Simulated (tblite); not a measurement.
```xyz
22
charge 0, multiplicity 1
C     4.8083    0.8914    0.0943
C     3.4388    0.5147   -0.1679
C     2.2930    0.2137   -0.3980
Si    0.5499   -0.3344   -0.6870
P     0.3464   -2.5825   -0.6583
P    -0.6572    0.6018    0.9593
B    -2.3853    0.2844    0.2992
C    -2.9050   -1.2009    0.1949
C    -3.3247    1.4966   -0.0805
H     5.1212    0.5014    1.0627
H     5.4599    0.4856   -0.6794
H     4.9004    1.9771    0.1045
H     0.1926    0.0816   -2.0597
H     0.8104   -2.7230    0.6373
H     1.6025   -2.7898   -1.1931
H    -0.4743    1.9077    0.5394
H    -3.1632   -1.4429   -0.8371
H    -2.1843   -1.9480    0.5313
H    -3.8188   -1.3444    0.7718
H    -4.3450    1.2045   -0.3214
H    -3.3687    2.2283    0.7269
H    -2.9281    2.0354   -0.9425
```

Work out the structure from the coordinates.

It has 22 atoms: 5 carbon, 13 hydrogen, 1 boron, 2 phosphorus and 1 silicon (C₅H₁₃BP₂Si). As SMILES it reads `CC#C[Si@@H](P)PB(C)C`. It has no ring. Among its groups: alkyne, Si–H bond. This geometry has C1 symmetry. Coordination: 3 C tetrahedral; 2 C linear; 1 Si tetrahedral; 2 P trigonal pyramidal; 1 B trigonal planar.

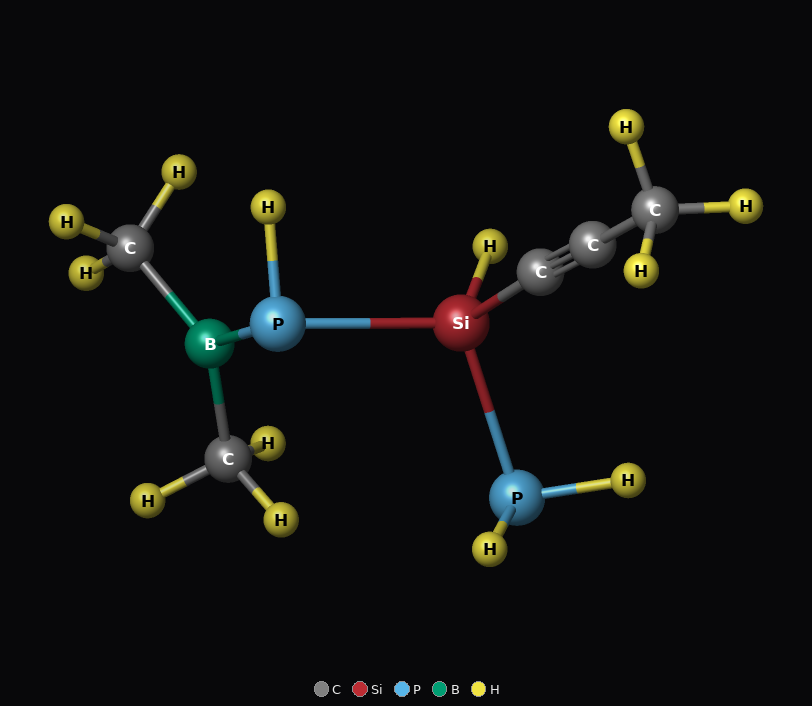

Figure made from data computed with tblite.

The GFN2-xTB harmonic vibrations run behind this (22 atoms in its input) took 1.2 s (wall time) on one thread of Arm Neoverse V2, with a peak memory of 0.18 GiB. The host was shared with other jobs, which can slow a run.
